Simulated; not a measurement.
**C₂H₇BrGe: density, localisation and related maps**

Input

```
crystal:
  periodic: [false, false, false]
  atoms:
    - {symbol: C, position_ang: [-0.538201, 1.438102, -0.692151]}
    - {symbol: C, position_ang: [0.026256, 0.068380, -0.325242]}
    - {symbol: Br, position_ang: [3.188895, 1.416334, 0.084076]}
    - {symbol: Ge, position_ang: [1.863918, -0.211444, -0.924480]}
    - {symbol: H, position_ang: [0.066534, 2.247975, -0.254503]}
    - {symbol: H, position_ang: [-0.557391, 1.591778, -1.783316]}
    - {symbol: H, position_ang: [-1.570094, 1.555163, -0.323783]}
    - {symbol: H, position_ang: [0.014858, -0.090226, 0.766382]}
    - {symbol: H, position_ang: [-0.574077, -0.747097, -0.768243]}
    - {symbol: H, position_ang: [2.020585, -0.010179, -2.440242]}
    - {symbol: H, position_ang: [2.433488, -1.569628, -0.488864]}
basis:
  gaussian:
    orbitals: def2-TZVPD
hamiltonian:
  xc: pbe0
magnetization:
  spin_polarized: false
  initial_magnetization: 0
output:
  forces: true
  orbitals: {seedname: orbitals}
```

Command:

```sh
dft run input.yaml --threads 2 --pin off --max-ram 4350MiB --events-out events.jsonl --progress --plain --runs-dir runs
```

Geometry: r2SCAN-D4/def2-SVP.

All numbers below come from an electronic-structure code, isolated molecule in a Gaussian basis; Kohn-Sham density functional theory, functional PBE0.

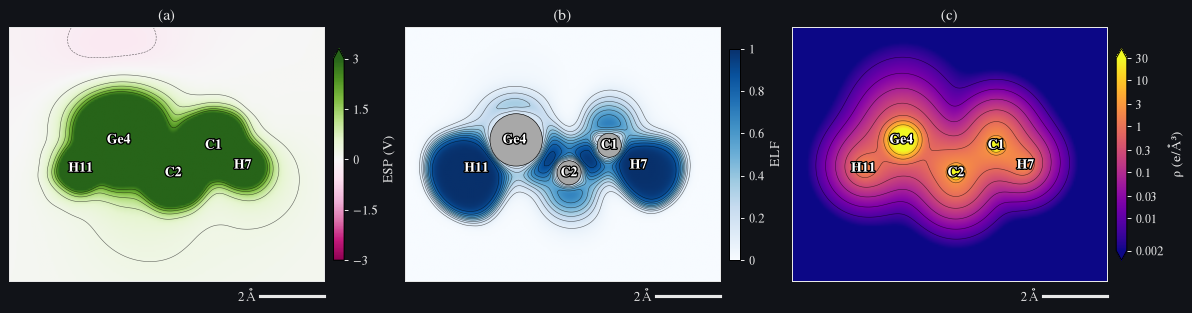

Figure 1. (a) molecular electrostatic potential; (b) ELF; (c) total electron density on the plane of atoms C2, C1 and H7. Grey discs cover the atomic cores in the ELF map.

### Interpret the plot.

The section cuts through C, Ge and H sites.
C–C (1.53 Å): ρ at the midpoint is about 1.6 e/Å³; the ELF peaks at about 0.95 between the atoms: a shared electron pair.
C–Ge (1.95 Å): the density is about 0.89 e/Å³ at the midpoint; the ELF peaks at about 0.90 in the valence shell of C, 0.7 Å from its nucleus, and is about 0.70 at the midpoint.
C–H (1.10 Å): the density is about 2 e/Å³ at the midpoint; the ELF climbs to about 1 towards the hydrogen, as it does in any bond to H (a covalent bond by its length).
Ge–H (1.54 Å): the density is about 1.1 e/Å³ at the midpoint; the ELF climbs to about 1 towards the hydrogen.
In this plane, outside the dense part of the molecule, the potential is most negative (−0.4 V) near Br3, which lies off the plane.

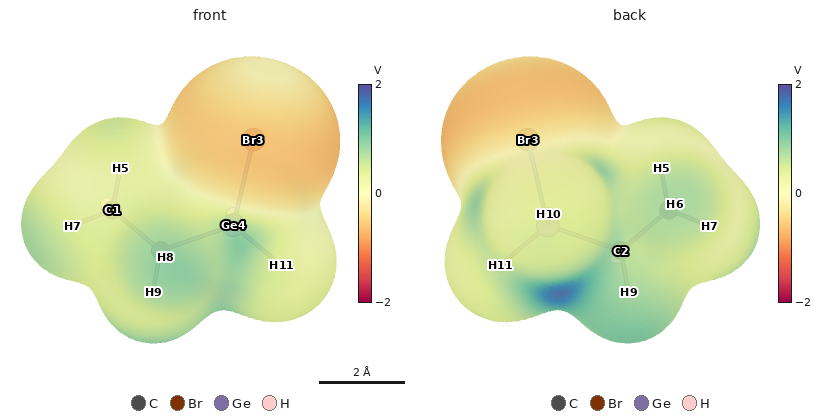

Figure 2. The molecular electrostatic potential painted on the density surface at 0.002 e/bohr³, seen from the front and from behind; the colour scale runs from red (negative) to blue (positive).

### Which sites attract a positive test charge, and which a negative one?

A positive charge is drawn to the negative regions and a negative charge to the positive ones. The most negative region (about −0.7 V, or −16 kcal/mol for a unit charge) lies over Br3, the most positive (about +1.7 V, or +39 kcal/mol for a unit charge) over Ge4.

### How polar is the molecule by this calculation?

Its dipole moment is 2.55 D.

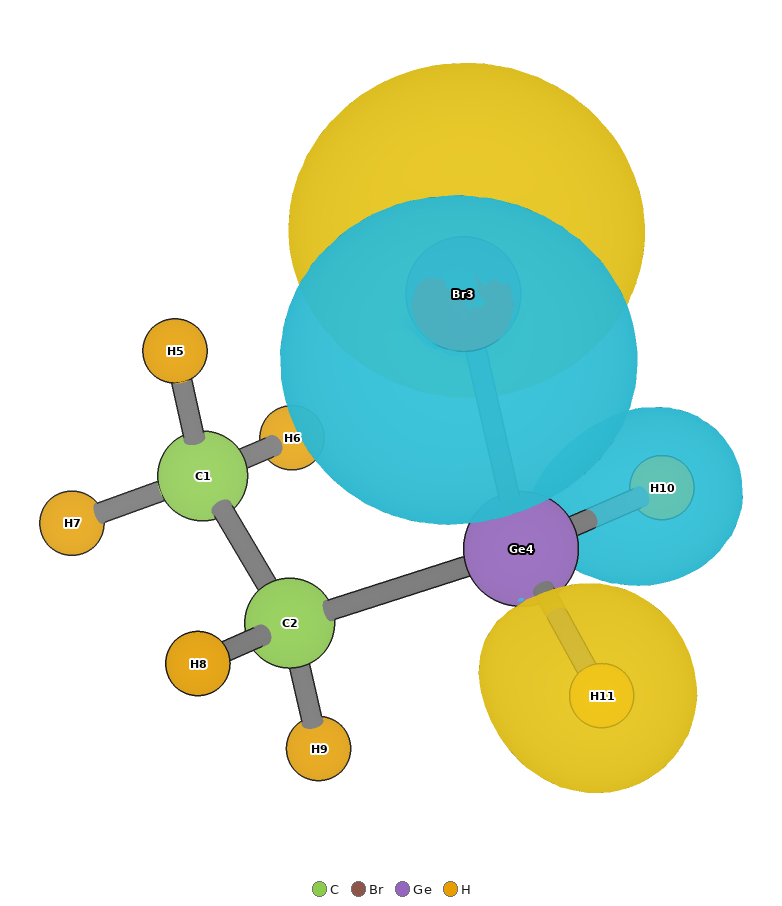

Figure 3. The HOMO−1 at ±0.1 Å⁻³ᐟ² (yellow and cyan are the two phases), seen at an oblique angle.

### Describe this orbital and give its energy.

It lies mainly on Br3 (about 80 %) and Ge4 (about 10 %); largely a lone pair of Br3. Its energy is −8.06 eV.

Cost: the run behind this (11 atoms in its input) took 4.8 s (wall time) on 2 threads of AMD EPYC 9R45 (Zen 5). The host was shared, so the time is rough. The program was a development build.
